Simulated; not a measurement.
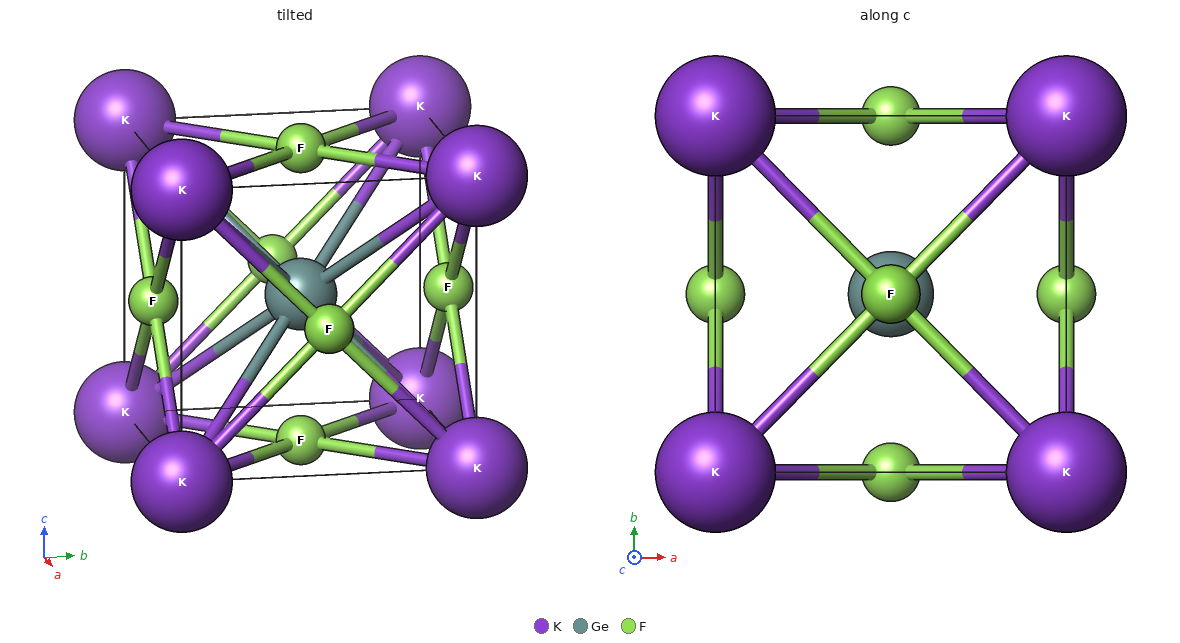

A ball-and-stick picture of a crystal structure, seen slightly off an axis and along the c axis. Lines trace the edges of the unit cell.

KGeF$_{3}$, a = 4.322 Å, b = 4.388 Å, c = 4.388 Å, α = 90.00°, β = 90.00°, γ = 90.00°. Strictly the space group is P4/mmm (No. 123, within 0.01 Å). It is a distorted form of a primitive cubic structure, space group Pm-3m (No. 221) within 0.25 Å: cubic perovskite. It goes back to a structure type filled with these elements by a generator (whether the compound takes this form wasn't checked). The cell was then strained or its atoms displaced on purpose. An electronic-structure calculation with the program was run on it.

This one geometry was computed with an electronic-structure code (DFT, plane waves, PAW) at three levels of theory: PBE, HSE06 and r2SCAN. It was relaxed with r2SCAN and then strained.

### Which level gives the highest pressure at this volume, and what does that say about its equilibrium volume?

Highest: PBE (3.4 GPa), which points to the largest equilibrium volume. Lowest, with the smallest volume: r2SCAN (0.9 GPa). Levels within 0.5 GPa of each other can't be told apart.

### How does the band gap change with the level of theory?

PBE: a gap of 1.67 eV, direct; r2SCAN: a gap of 1.91 eV, direct; HSE06: a gap of 2.58 eV, direct.

### Collect the results in a table.

| level | cutoff (eV) | k-mesh of the run's cell | gap (eV) | pressure (GPa) |
| --- | --- | --- | --- | --- |
| PBE | 420 | 6×6×6 | 1.67 | 3.4 |
| HSE06 | 420 | 4×4×4 | 2.58 | 2.2 |
| r2SCAN | 500 | 6×6×6 | 1.91 | 0.9 |

Gaps are taken on the k-mesh, the band path or extra points of each run.

Wall times with 5 atoms in the input: PBE single point, 3.5 s; r2SCAN single point, 8.8 s; HSE06 single point, 56 s. They ran on 2 threads of Arm Neoverse V1. Launch command: `dft run input.yaml --threads 2 --pin off --max-ram 2211MiB --backend cpu --events-out ev --progress --plain --runs-dir out`. This isn't a like-for-like benchmark. The hosts were shared, so the times are rough. The program was a development build.
